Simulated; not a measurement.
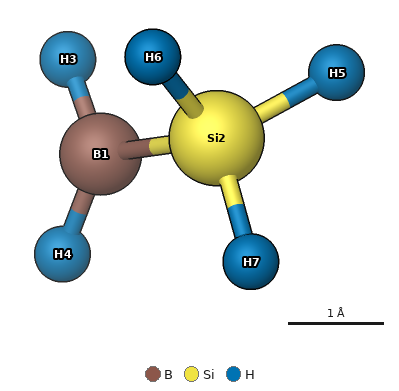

Fig. 1: The input geometry (ball-and-stick view, seen at a tilt; atoms are numbered from 1 in the order of the input). Bond lengths as drawn: B–H 1.20 Å, B–Si 2.04 Å and H–Si 1.49 to 1.50 Å.

# Frequency calculation of BSiH₅

The run: frequency calculation of BSiH₅. Method and program: MP2/aug-cc-pVDZ, RHF.

The geometry was optimised with MP2/aug-cc-pVDZ. Figures and captions count atoms from 1; the log counts them from 0 in places.

### The input
```yaml
basis:
  gaussian: {orbitals: aug-cc-pVDZ}
crystal:
  periodic: [false, false, false]
  atoms:
    - {symbol: B, position_ang: [-0.044941, -1.202342, 0.206629]}
    - {symbol: Si, position_ang: [0.083746, 0.799766, -0.151174]}
    - {symbol: H, position_ang: [-1.131397, -1.714491, 0.294289]}
    - {symbol: H, position_ang: [0.915301, -1.915062, 0.337816]}
    - {symbol: H, position_ang: [-0.616525, 1.110320, -1.435543]}
    - {symbol: H, position_ang: [-0.624092, 1.535384, 0.941658]}
    - {symbol: H, position_ang: [1.479107, 1.318525, -0.239475]}
correlation: {method: mp2}
phonons: {temperatures: {t_min: 298.15, t_max: 298.15, t_step: 1}}
```

Launched with:
```bash
dft run molecule.yaml --threads 1 --pin off --max-ram 3480MiB --events-out events.jsonl --progress --plain --runs-dir runs
```

### The program's output
```
Functional definition: HF
  name "HF"
  exchange = exact_x
  correlation = 0
these checks for a lower state are left out or cut short: cluster_reference
980 factors; integrals over basis functions are off by at most 2.3e-4 eV
mean field evaluation 1: about -8610.8360 eV, gradient 1.3e1 eV
mean field evaluation 2: about -8610.8359 eV, gradient 1.3e1 eV
mean field evaluation 4: about -8611.9036 eV, gradient 6.7e-1 eV
mean field evaluation 8: about -8611.9071 eV, gradient 2.5e-6 eV
mean field -8611.90711499 eV, -316.4817491155 hartree, gradient 3.3e-6 eV, S^2 0.000000; 0 other end points of the search recorded, 0 dependent functions left out
6 core orbitals not correlated: weight in the atoms' cores, before any rotation towards them, 1.000 or more for the frozen orbitals, at most 0.000 for the correlated occupied ones
reference -8611.90711499 eV, -316.4817491155 hartree; 6, 6 occupied and 83, 83 virtual orbitals, 980 factors
second order -5.35982151 eV of doubles, -0.00000000 eV of singles
the calculation of the forces begins
these checks for a lower state are left out or cut short: starts, cluster_reference, orbital_swaps, neighbouring_geometries, increment
980 factors; integrals over basis functions are off by at most 2.2e-4 eV
mean field evaluation 16: about -8611.9070 eV, gradient 4.7e-6 eV
mean field -8611.90700061 eV, -316.4817449124 hartree, gradient 4.7e-6 eV, S^2 0.000000; 0 other end points of the search recorded, 0 dependent functions left out
[... from here on the field's lines of each further geometry are left out, up to the last ...]
6 core orbitals not correlated: weight in the atoms' cores, before any rotation towards them, 1.000 or more for the frozen orbitals, at most 0.000 for the correlated occupied ones
reference -8611.90711691 eV, -316.4817491860 hartree; 6, 6 occupied and 83, 83 virtual orbitals, 980 factors
second order -5.35981309 eV of doubles, -0.00000000 eV of singles
the calculation of the forces begins
mean field evaluation 288: about -8611.9071 eV, gradient 5.3e-6 eV
these checks for a lower state are left out or cut short: starts, cluster_reference, orbital_swaps, neighbouring_geometries, increment
980 factors; integrals over basis functions are off by at most 2.3e-4 eV
mean field -8611.90709859 eV, -316.4817485129 hartree, gradient 5.3e-6 eV, S^2 0.000000; 0 other end points of the search recorded, 0 dependent functions left out
6 core orbitals not correlated: weight in the atoms' cores, before any rotation towards them, 1.000 or more for the frozen orbitals, at most 0.000 for the correlated occupied ones
reference -8611.90709859 eV, -316.4817485129 hartree; 6, 6 occupied and 83, 83 virtual orbitals, 980 factors
second order -5.35983146 eV of doubles, -0.00000000 eV of singles
the calculation of the forces begins
WARN: phonons: modes at or below zero, which the zero-point energy, F, S and C_V leave out: 1, the lowest at -41.32 cm⁻¹. A minimum has none, and a first-order saddle one
Total energy: -8617.26693649 eV, -316.6787189228 hartree
Atom 0 at    -0.044941    -1.202342     0.206629 Å, force     0.000305     0.000922    -0.000078 eV/Å
Atom 1 at     0.083746     0.799766    -0.151174 Å, force     0.000052    -0.000570     0.000078 eV/Å
Atom 2 at    -1.131397    -1.714491     0.294289 Å, force    -0.000721    -0.000244    -0.000001 eV/Å
Atom 3 at     0.915301    -1.915062     0.337816 Å, force     0.000479    -0.000295     0.000024 eV/Å
Atom 4 at    -0.616525     1.110320    -1.435543 Å, force    -0.000038     0.000080     0.000028 eV/Å
Atom 5 at    -0.624092     1.535384     0.941658 Å, force    -0.000048     0.000088    -0.000037 eV/Å
Atom 6 at     1.479107     1.318525    -0.239475 Å, force    -0.000029     0.000019    -0.000013 eV/Å
Dipole moment:     0.005545    -0.082308     0.014711 e Å
Vibrations: -41.32 429.18 452.70 639.39 761.53 908.54 933.07 956.81 980.83 1206.90 2232.63 2235.67 2256.37 2617.56 2703.61 cm⁻¹, zero-point energy 1.197365 eV
Checks for a lower state left out: cluster_reference
```

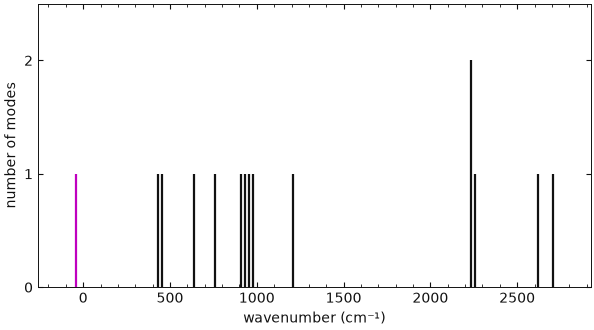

Fig. 2: Harmonic vibrational wavenumbers from the force constants; neighbouring modes closer than 12 cm⁻¹ are counted in one stick, and imaginary ones are drawn at negative wavenumbers. 15 modes from 41i to 2704 cm⁻¹, 1 imaginary beyond 8i (41i cm⁻¹): not a clean minimum; so soft a mode can be a shallow saddle, an incomplete relaxation or noise of the force constants.

### Summary

```tsv
quantity	value
outcome	converged
total energy	−316.678719 hartree
SCF energy	−316.481749 hartree
MP2 energy	−316.678719 hartree
correlation energy	−0.196970 hartree
basis functions	95
largest force	0.001 eV/Å
SCF solution under orbital rotations	stable
zero-point energy	0.044002 hartree
wavenumbers, lowest and highest	41i and 2704 cm⁻¹
hardware	1 thread of Arm Neoverse V2, 24 GiB of memory available, shared host
wall time	77 s
peak memory	0.2 GiB
```
